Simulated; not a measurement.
**Run report: C2H9NSi, single-point calculation**

System: C2H9NSi (molecule in a box, 13 atoms in the cell).
Method: DFT PBE+D3(BJ), scalar-relativistic, plane waves, PAW, no spin polarisation.

The structure derives from an entry of the Crystallography Open Database. It belongs to a series of runs on one base structure; here: the molecular layer at its places in the relaxed adsorbed structure. Figures and captions count atoms from 1; the log counts them from 0 in places.

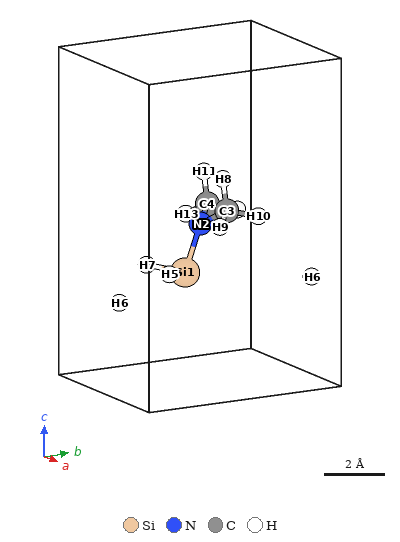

Figure 1. The structure as given in the input (ball-and-stick view of the cell of the calculation, with the vacuum cut short, seen slightly off an axis; atoms are numbered from 1 in the order of the input).

The input:
```yaml
crystal:
  lattice:
    - [8.5345418624, 0.0, 0.0]
    - [-2.8448472875, 8.0464432336, 0.0]
    - [0.0, 0.0, 24.6399161669]
  atoms:
    - { symbol: Si, position: [0.7122548637, 0.3228620267, 0.5854401747] }
    - { symbol: "N", position: [0.7331026066, 0.3931568029, 0.6519503008] }
    - { symbol: C, position: [0.8981117631, 0.4524740699, 0.6761515413] }
    - { symbol: C, position: [0.6230384782, 0.4804374944, 0.6706173611] }
    - { symbol: H, position: [0.8203558163, 0.190094632, 0.593364283] }
    - { symbol: H, position: [0.6140230288, 0.0266854107, 0.5488831572] }
    - { symbol: H, position: [0.510154318, 0.2176968121, 0.5893456936] }
    - { symbol: H, position: [0.8884649011, 0.4364912319, 0.7205334814] }
    - { symbol: H, position: [0.9740460337, 0.3810221079, 0.6604072418] }
    - { symbol: H, position: [0.9639492113, 0.5853187816, 0.667289773] }
    - { symbol: H, position: [0.6086797189, 0.4690786949, 0.7150215806] }
    - { symbol: H, position: [0.6701030793, 0.6141576845, 0.6600528354] }
    - { symbol: H, position: [0.4993664226, 0.4261498822, 0.6521773434] }
basis:
  ecutwfc: 420
kpoints:
  mp_grid: { grid: [3, 3, 1] }
hamiltonian:
  xc: pbe
  dispersion: d3bj
scf:
  occupations: { method: gaussian, width: 0.1 }
output:
  forces: true
  eigenvalues: true
  write_density: true
  volumetric_format: npy
efield:
  axis: 3
  dipole_correction: true
  ramp_width: 0.04
```

Hardware: 8 threads of AMD EPYC (Zen 5), 32 GiB of memory available, shared host.

Run as:
```bash
dft run input.yaml --threads 8 --pin off --max-ram 20480MiB --backend cpu --events-out ev --progress --plain --runs-dir out
```

Output:
```
Engine: dft, x86_64-unknown-linux-gnu
Pseudopotentials: kind: paw
Pseudopotential: Si, paw, valence charge 4, recommended cutoff 420 eV (normal), Si.paw
Pseudopotential: N, paw, valence charge 5, recommended cutoff 420 eV (normal), N.paw
Pseudopotential: C, paw, valence charge 4, recommended cutoff 420 eV (normal), C.paw
Pseudopotential: H, paw, valence charge 1, recommended cutoff 420 eV (normal), H.paw
Functional definition: PBE
  parameter kappa = 0.804
  parameter beta = 0.06672455060314922
  exchange = pbe_x(kappa = kappa, mu = beta*pi^2/3)
  correlation = pbe_c(beta = beta)
Crystal: 13 atoms, lattice volume = 1692.090 Å³
Basis set: ecut = 420 eV, 33133 PW (Γ), exchange–correlation on 120×120×360 points (8 copies of the dense FFT grid, shifted against one another)
Bands: 26, of which v1, the nominal top of the filled ones, is band 13 counted from 1 (12 counted from 0)
Symmetry: 1 space group operations
Space group: P1 (ITA 1), of the structure as read, at distance tolerance 1.2e-4 Å
k-points: 5 of 9 (time reversal used)
Non-local potential: Si, projectors of the file, l = 0: 2, l = 1: 2, l = 2: 2
Non-local potential: N, projectors of the file, l = 0: 2, l = 1: 2, l = 2: 1
Non-local potential: C, projectors of the file, l = 0: 2, l = 1: 2, l = 2: 1
Non-local potential: H, projectors of the file, l = 0: 2, l = 1: 1
PAW form: soft (Blöchl's): semilocal exchange-correlation on the pseudo side does not see the compensation charge
PAW one-centre angular grid: Si, 110 points (default); XC on 64 Gauss nodes
PAW one-centre angular grid: N, 110 points (default); XC on 64 Gauss nodes
PAW one-centre angular grid: C, 110 points (default); XC on 64 Gauss nodes
PAW one-centre angular grid: H, 110 points (default); XC on 64 Gauss nodes
Initial density: superposition of atomic densities (neutral atoms: chi_scale 0, normalization atom), corrected by the library's trained network
Initial wavefunctions: pseudopotential atomic-orbital guess
Functional: x = pbe(κ = 0.804, μ = 0.2195149727645171), c = pbe(β = 0.06672455060314922)
SCF iter   1: F=—  HF=-1662.042349 eV  |F-HF|=—  |Δ(HF+E_count)|=         —  Δρ=7.51e-3  dr2=2.12e0  ethr=1.77e-3  p=0.233 e·Å  D=2.49e-2 V/Å  ΔV_dip=-0.61 eV  dr2_dipole=2.74e-2  V_vac-E_F(+/−)=4.60/5.22 eV  ⟨swp⟩=8.6  Hψ=877  notcnv=0  defer=27
efield: sawtooth ramp at fractional position 0.1147 (placed from the atoms, in the widest stretch of the axis that holds none; the zero of the levels goes with the place), width 0.0400; the density the first Hamiltonian is built on has a dipole p = 0.233 e·Å; the dipole correction subtracts the counter field D = 2.49e-2 V/Å, which shifts the + side's vacuum level by -0.61 eV against the − side's; the planar-averaged density in the ramp window peaks in size at 2.9e-7 e/Å³
preconditioner: auto → Resta (q_TF=auto, 1.360 Å⁻¹)  ε∞=1.2  [insulator: Δε(μ)=1.120 eV  Ē_g=9.437 eV  σ=0.100 eV  W_gap=1.00  n_scr=66 (ndim 8)  ℏωp=4.0 eV  f_vac=0.830  D(μ)=0.00/eV (n_scr^D=0)  ε∞_Penn≈1.2  vacuum switching on, ρ_ref=6.5e-3 e/Å³]
SCF iter   2: F=—  HF=-1663.578019 eV  |F-HF|=—  |Δ(HF+E_count)|=    1.54e0  Δρ=1.66e-2  dr2=1.17e1  ethr=1.77e-3  p=0.574 e·Å  D=6.14e-2 V/Å  ΔV_dip=-1.51 eV  dr2_dipole=9.50e-2  V_vac-E_F(+/−)=3.41/4.92 eV  ⟨swp⟩=3.2  Hψ=263  notcnv=0  defer=36  recentre
SCF iter   3: F=—  HF=-1661.793636 eV  |F-HF|=—  |Δ(HF+E_count)|=    1.78e0  Δρ=1.77e-3  dr2=6.75e-2  ethr=1.77e-3  p=0.350 e·Å  D=3.75e-2 V/Å  ΔV_dip=-0.92 eV  dr2_dipole=3.24e-4  V_vac-E_F(+/−)=4.13/5.05 eV  ⟨swp⟩=4.0  Hψ=290  notcnv=0  defer=33
SCF iter   4: F=—  HF=-1661.795371 eV  |F-HF|=—  |Δ(HF+E_count)|=   1.73e-3  Δρ=1.59e-3  dr2=1.09e-1  ethr=2.60e-4  p=0.388 e·Å  D=4.15e-2 V/Å  ΔV_dip=-1.02 eV  dr2_dipole=1.09e-3  V_vac-E_F(+/−)=3.95/4.98 eV  ⟨swp⟩=3.0  Hψ=192  notcnv=0  defer=34
SCF iter   5: F=—  HF=-1661.795374 eV  |F-HF|=—  |Δ(HF+E_count)|=   3.45e-6  Δρ=1.60e-3  dr2=8.80e-2  ethr=2.60e-4  p=0.412 e·Å  D=4.41e-2 V/Å  ΔV_dip=-1.09 eV  dr2_dipole=9.06e-4  V_vac-E_F(+/−)=3.89/4.97 eV  ⟨swp⟩=2.0  Hψ=220  notcnv=0  defer=34
SCF iter   6: F=—  HF=-1661.790869 eV  |F-HF|=—  |Δ(HF+E_count)|=   4.51e-3  Δρ=3.73e-4  dr2=4.64e-3  ethr=2.60e-4  p=0.399 e·Å  D=4.27e-2 V/Å  ΔV_dip=-1.05 eV  dr2_dipole=4.46e-7  V_vac-E_F(+/−)=3.91/4.96 eV  ⟨swp⟩=1.0  Hψ=96  notcnv=0  defer=34
SCF iter   7: F=—  HF=-1661.790775 eV  |F-HF|=—  |Δ(HF+E_count)|=   9.36e-5  Δρ=9.44e-5  dr2=2.49e-4  ethr=1.78e-5  p=0.406 e·Å  D=4.34e-2 V/Å  ΔV_dip=-1.07 eV  dr2_dipole=7.64e-6  V_vac-E_F(+/−)=3.90/4.97 eV  ⟨swp⟩=1.0  Hψ=96  notcnv=0  defer=34
SCF iter   8: F=—  HF=-1661.790840 eV  |F-HF|=—  |Δ(HF+E_count)|=   6.50e-5  Δρ=7.49e-5  dr2=1.80e-4  ethr=9.57e-7  p=0.410 e·Å  D=4.39e-2 V/Å  ΔV_dip=-1.08 eV  dr2_dipole=5.47e-7  V_vac-E_F(+/−)=3.88/4.96 eV  ⟨swp⟩=2.0  Hψ=116  notcnv=0  defer=34
SCF iter   9: F=—  HF=-1661.790845 eV  |F-HF|=—  |Δ(HF+E_count)|=   5.00e-6  Δρ=4.75e-5  dr2=7.60e-5  ethr=6.91e-7  p=0.411 e·Å  D=4.39e-2 V/Å  ΔV_dip=-1.08 eV  dr2_dipole=4.75e-7  V_vac-E_F(+/−)=3.88/4.96 eV  ⟨swp⟩=1.0  Hψ=96  notcnv=0  defer=34
SCF iter  10: F=—  HF=-1661.790875 eV  |F-HF|=—  |Δ(HF+E_count)|=   3.00e-5  Δρ=9.82e-6  dr2=2.21e-6  ethr=2.92e-7  p=0.411 e·Å  D=4.39e-2 V/Å  ΔV_dip=-1.08 eV  dr2_dipole=5.02e-9  V_vac-E_F(+/−)=3.88/4.96 eV  ⟨swp⟩=1.0  Hψ=130  notcnv=0  defer=34
SCF iter  11: F=—  HF=-1661.790875 eV  |F-HF|=—  |Δ(HF+E_count)|=   5.13e-8  Δρ=2.39e-6  dr2=1.29e-7  ethr=8.48e-9  p=0.411 e·Å  D=4.39e-2 V/Å  ΔV_dip=-1.08 eV  dr2_dipole=1.58e-9  V_vac-E_F(+/−)=3.88/4.96 eV  ⟨swp⟩=2.0  Hψ=131  notcnv=0  defer=34
SCF iter  12: F=-1661.790875 eV  HF=-1661.790875 eV  |F-HF|=6.05e-9  |Δ(HF+E_count)|=   5.98e-8  Δρ=7.45e-7  dr2=1.34e-8  ethr=3.85e-10  p=0.411 e·Å  D=4.39e-2 V/Å  ΔV_dip=-1.08 eV  dr2_dipole=6.29e-11  V_vac-E_F(+/−)=3.88/4.96 eV  ⟨swp⟩=21.8  Hψ=1180  notcnv=0
SCF 1 converged in 12 iterations: F = -1661.790875 eV  dr2 = 1.34e-8
  greatest PAW one-centre occupation: 0.786 electrons in one spin orbital (limit 2), on the N atom at site 1 (counted from 0), in its partial waves of l = 0
```

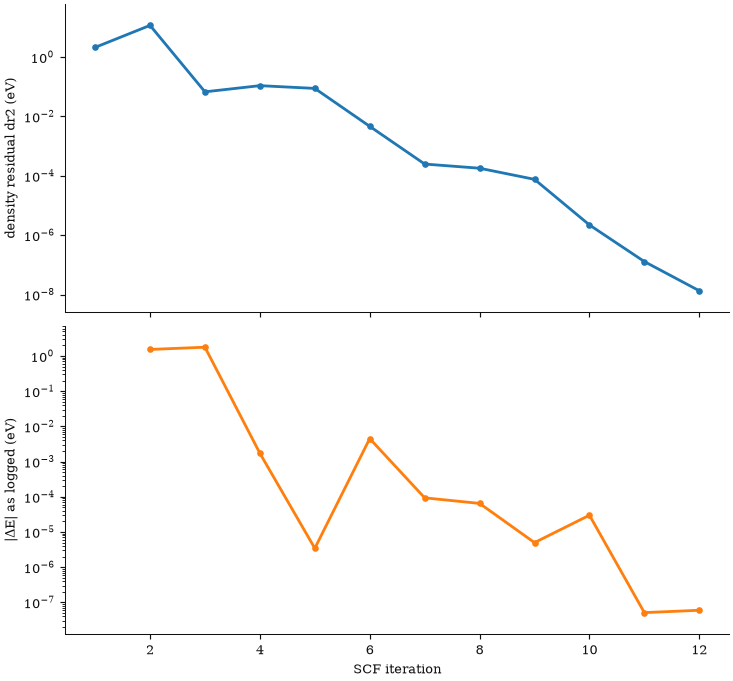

Figure 2. Convergence of the self-consistent field: density residual dr2 and size of the energy change against the SCF iteration. The residual comes down, with one marked jump up, by a factor of about 6, at step 2.

```
SCF converged after 12 iterations
Free energy (F): -1661.790875 eV
Harris-Foulkes:  -1661.790875 eV  (|F-HF|=6.05e-9)
Internal energy: -1661.790875 eV  (E = F + TS)
E sigma→0 (E₀):  -1661.790875 eV
Entropy (-TS):   -0.000000 eV (-0.000 meV/atom)
Fermi energy:    -4.010297 eV
Dipole field:    D = 0.043929 V/Å  (p = 0.410786 e·Å, saw-weighted, corrected)
Work function:   Φ+ = 3.8825 eV   Φ− = 4.9650 eV
Levels:          The Fermi level and band energies are counted from a zero that moves with the ramp; work functions are not
--- Per-component energies (eV) ---
  E_band       = -293.949779
  E_kinetic    = 470.881504
  E_local      = -4881.653177  (includes V_loc(G=0)·N_el)
  E_nonlocal   = 139.205158
  E_hartree    = 2179.019735
  E_xc         = -287.002621
  E_vxc        = -339.165399  (∫ρ·V_xc dr)
  E_paw        = -843.310703  (= ΣΔE_a)
  E_vpaw       = -40.952047  (= ΣTr[D̂ρ^β])
  E_aug_tail   = -0.011223  (compensation charges beyond the density's cutoff)
  E_efield     = 0.009023  (sawtooth field / dipole correction)
  E_vefield    = -0.299369  (∫n·V_field dr)
  E_ewald      = 1561.369379
  E_disp       = -0.297950  (pairwise vdW)
  E_smearing   = -0.000000  (= −TS)
  E_closure    = -0.000000  (closes the sum)
  Σ components = -1661.790875   (vs F -1661.790875, Δ=0.00e0)
--- Forces (eV/Å), atoms counted from 1 ---
  atom   1  Si     0.01333542    -2.04687062     0.70944473
  atom   2  N      0.09657975     0.64865142    -0.24452052
  atom   3  C      0.03575108    -0.04994877     0.18212337
  atom   4  C     -0.19075345    -0.03425307     0.27228217
  atom   5  H     -1.40750327     0.74596043    -1.11528957
  atom   6  H      0.01720795     0.20438998     0.84212909
  atom   7  H      1.40564207     0.54031357    -0.90811887
  atom   8  H      0.07118054     0.02268324     0.00841286
  atom   9  H     -0.05532203     0.00603693     0.03082680
  atom  10  H     -0.09999845    -0.02714425     0.08158095
  atom  11  H     -0.06339181     0.04786862     0.01142491
  atom  12  H      0.08478440    -0.07316516     0.09845849
  atom  13  H      0.09247838     0.01552429     0.03126969
  max |Σ_I F_I| component: 4.66e-5 eV/Å
--- Band table (eV; the first three rows and the last of 5) ---
  k-point 0: bands = ["-22.7169", "-17.7263", "-15.5781", "-12.8367", "-11.3463", "-11.2630", "-10.2531", "-9.6664", "-9.1607", "-8.2580", "-7.4912", "-6.2956", "-4.3599", "-3.6601", "-1.1093", "-0.3025", "0.1352", "0.2393", "0.4418", "0.7482", "0.9757", "1.1881", "1.2768", "1.3918", "1.4673", "1.6949"]
  k-point 1: bands = ["-22.7169", "-17.7263", "-15.5782", "-12.8363", "-11.3461", "-11.2637", "-10.2525", "-9.6663", "-9.1605", "-8.2591", "-7.4922", "-6.2902", "-4.3911", "-3.6422", "-0.8367", "-0.1360", "0.1812", "0.2513", "0.3775", "0.4933", "0.8490", "1.0150", "1.1190", "1.2231", "1.3343", "1.5391"]
  k-point 2: bands = ["-22.7169", "-17.7269", "-15.5773", "-12.8342", "-11.3471", "-11.2625", "-10.2507", "-9.6669", "-9.1734", "-8.2556", "-7.4942", "-6.2944", "-4.3625", "-3.6535", "-0.8592", "-0.1962", "0.0391", "0.2077", "0.4899", "0.6658", "0.9940", "1.0797", "1.2357", "1.2563", "1.3031", "1.4937"]
  k-point 4: bands = ["-22.7169", "-17.7269", "-15.5774", "-12.8339", "-11.3469", "-11.2631", "-10.2502", "-9.6669", "-9.1732", "-8.2565", "-7.4949", "-6.2902", "-4.3856", "-3.6379", "-0.7454", "-0.0657", "0.0368", "0.2485", "0.5727", "0.6426", "0.8355", "1.0503", "1.1489", "1.2759", "1.3868", "1.5451"]
```

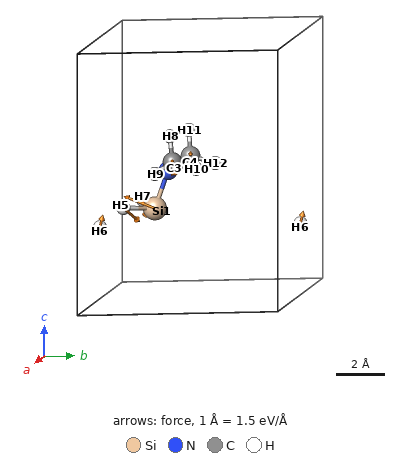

Figure 3. Forces on the atoms as orange arrows (ball-and-stick view of the cell of the calculation, with the vacuum cut short, seen slightly off an axis; atoms are numbered from 1 in the order of the input); the smallest are left out. The largest act on Si1 (2.17 eV/Å); H5 (1.94 eV/Å); H7 (1.76 eV/Å); H6 (0.87 eV/Å), among others. The geometry is not a stationary point of this energy.

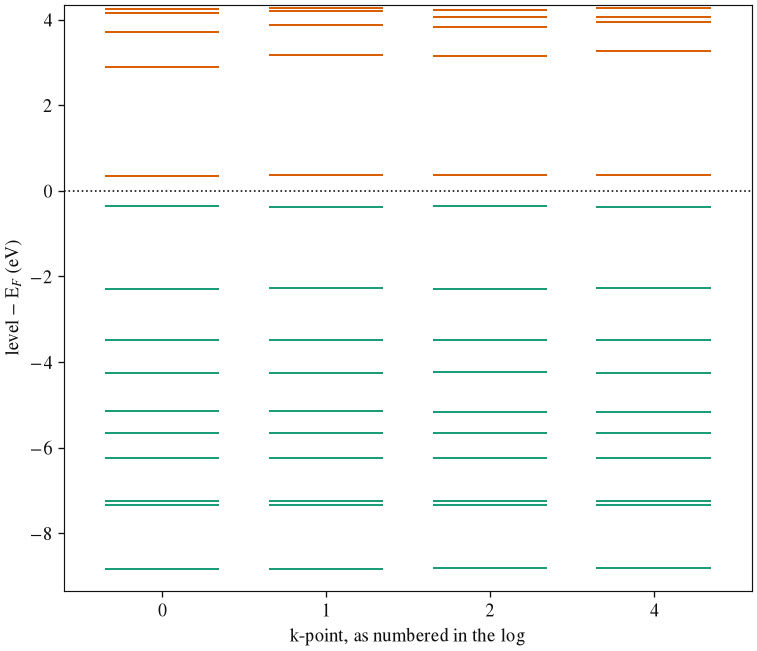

Figure 4. Kohn–Sham levels near the Fermi level (dotted) at the few k-points that the log prints; levels within 0.02 eV of each other stand side by side. Among these points the highest filled and lowest empty levels are 0.70 eV apart, which is the gap on the mesh.

Summary:

| quantity | value |
| --- | --- |
| outcome | converged |
| electrons treated | 26 |
| free energy | −1661.7909 eV |
| Fermi energy | −4.010 eV |
| gap on the k-point mesh | 0.70 eV |
| largest force (length of the vector) | 2.166 eV/Å |
| wall time | 2.9 s (CPU time 21 s) |
| peak memory | 2 GiB |
